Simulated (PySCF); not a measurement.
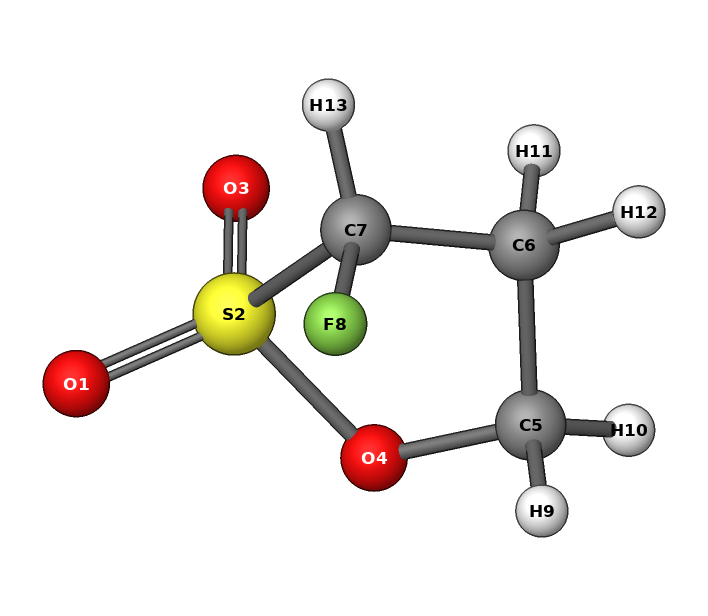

The questions are on isotropic NMR shieldings of the H atoms. Geometry: a frame of a GFN2-xTB molecular-dynamics simulation, not a minimum. Properties computed with GIAO PBE0/pcSseg-1 NMR shielding, non-relativistic, gas phase (PySCF 2.14.0).

List the isotropic NMR shieldings of the H atoms.

| atom | σ (ppm) |
| --- | --- |
| H9 | 26.27 |
| H10 | 26.96 |
| H11 | 30.93 |
| H12 | 28.14 |
| H13 | 27.68 |

The PBE0/pcSseg-1 NMR shielding run behind this (13 atoms in its input) took 51 s of wall time on one thread (processor not recorded).
